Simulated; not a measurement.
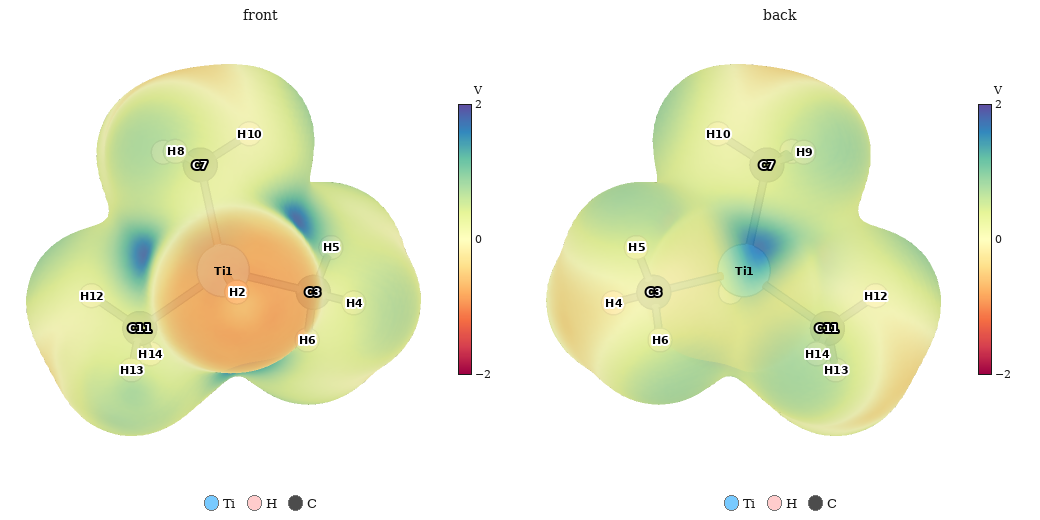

*C₃H₁₀Ti. The electrostatic potential painted on the density surface at 0.002 e/bohr³, seen from the front and from behind; the colour scale runs from red (negative) to blue (positive).*

Geometry: PBE0-D4/def2-SVP.

Computed with RKS PBE0-D4/def2-TZVP.

Input file:

```
crystal:
  periodic: [false, false, false]
  atoms:
    - {symbol: Ti, position_ang: [0.016584, 0.002472, 0.482011]}
    - {symbol: H, position_ang: [0.043246, 0.034746, 2.195121]}
    - {symbol: C, position_ang: [1.938768, 0.068057, -0.198648]}
    - {symbol: H, position_ang: [2.543558, 0.317807, 0.694848]}
    - {symbol: H, position_ang: [2.090256, 0.845295, -0.966432]}
    - {symbol: H, position_ang: [2.262975, -0.910774, -0.591112]}
    - {symbol: C, position_ang: [-1.025329, 1.634398, -0.167700]}
    - {symbol: H, position_ang: [-1.746943, 1.872773, 0.636354]}
    - {symbol: H, position_ang: [-1.575728, 1.439645, -1.103536]}
    - {symbol: H, position_ang: [-0.346643, 2.492973, -0.309335]}
    - {symbol: C, position_ang: [-0.919502, -1.709533, -0.113936]}
    - {symbol: H, position_ang: [-1.948478, -1.499362, -0.452461]}
    - {symbol: H, position_ang: [-0.960966, -2.337042, 0.797530]}
    - {symbol: H, position_ang: [-0.371789, -2.251443, -0.902724]}
basis:
  gaussian: {orbitals: def2-TZVP, initial_orbitals: start.molden}
hamiltonian: {xc: pbe0, dispersion: d4}
scf: {omitted_lower_state_checks: [starts]}
output: {orbitals: {seedname: orbitals}}
```

Launched as:

```sh
dft run in.yaml --threads 4 --pin off --events-out ev --progress --plain --max-ram 3916MiB
```

Q: Describe the electrostatic potential map.

A: The most negative region (about −0.8 V, or −18 kcal/mol for a unit charge) lies over H2, the most positive (about +1.7 V, or +39 kcal/mol for a unit charge) over Ti1.

The PBE0-D4/def2-TZVP single point behind this (14 atoms in its input) took 2.9 s of wall time on 4 threads of Arm Neoverse V1. The host was shared with other jobs. The program was a development build.
